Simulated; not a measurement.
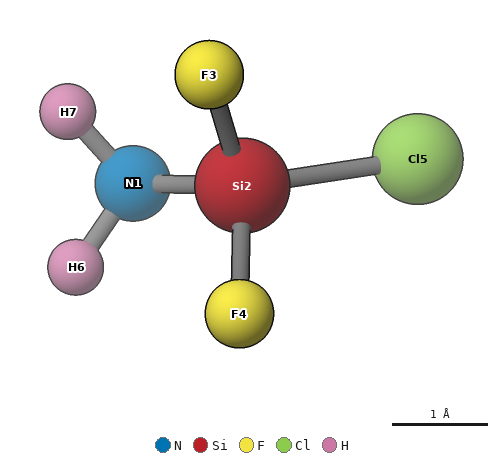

SiNH2ClF2, before the relaxation. The picture is a ball-and-stick view, seen at a tilt.

The run was meant to prepare an end point of a later path (inversion) calculation, from a guessed geometry; whether the relaxed structure still is that end point isn't judged here.

Method: RKS PBE0/cc-pVDZ.

The input:
```yaml
crystal:
  periodic: [false, false, false]
  atoms:
    - { symbol: "N", position_ang: [-0.6836, 0.4076, 0.7468] }
    - { symbol: Si, position_ang: [0.3422, -0.4864, -0.171] }
    - { symbol: F, position_ang: [1.5799, -0.7929, 0.7324] }
    - { symbol: F, position_ang: [-0.3339, -1.8108, -0.6014] }
    - { symbol: Cl, position_ang: [0.8941, 0.5836, -1.8297] }
    - { symbol: H, position_ang: [-1.55022, -0.19509, 0.94863] }
    - { symbol: H, position_ang: [-0.27264, 0.51442, 1.70036] }
basis:
  gaussian: { orbitals: cc-pVDZ }
hamiltonian:
  xc: pbe0
relax:
  f_tol: 0.015
  max_steps: 40
```

Command:
```bash
dft run input.yaml --threads 1 --pin off --max-ram 2048MiB --backend cpu --events-out ev --progress --plain --runs-dir out
```

### What does the optimiser find from here?

Over 8 accepted moves (9 points after the start) the energy falls by 55.6 kJ/mol. Largest force component: 3.3 eV/Å at the start, 0.013 eV/Å at the end. The line search rejected the trial step at point 7 of the run, counted from 0. The largest move after the best rigid fit is that of N1, 0.50 Å. By element the largest moves are N 0.50 Å, H 0.39 Å, F 0.28 Å, Cl 0.15 Å, Si 0.11 Å. Near-neighbour distances that change, for instance: Si2–F4 1.548 → 1.623 Å, Si2–F3 1.563 → 1.623 Å, N1–Si2 1.641 → 1.702 Å, N1–H6 1.075 → 1.016 Å. Among the angles between lasting bonds that change: Si2–N1–H6 107.7° → 117.3°, H6–N1–H7 101.7° → 110.5°, Si2–N1–H7 108.7° → 117.4°.

Final geometry:

```xyz
7

N    -0.6956    0.0269    1.0674
Si    0.3746   -0.5712   -0.1126
F     1.7993   -0.8912    0.5964
F    -0.2465   -1.9416   -0.7220
Cl    0.7943    0.6350   -1.7235
H    -1.6676    0.1454    0.7967
H    -0.3827    0.8172    1.6238
```

After the run, drawn alike:

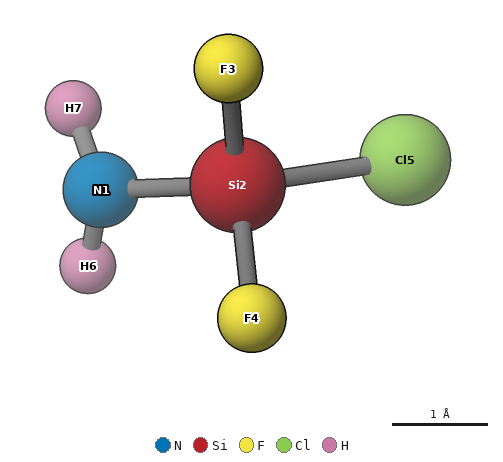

The PBE0/cc-pVDZ relaxation behind this (7 atoms in its input) needed 47 s of wall time on one thread of Arm Neoverse V2. The host was shared, so the time is rough. The program was a development build.
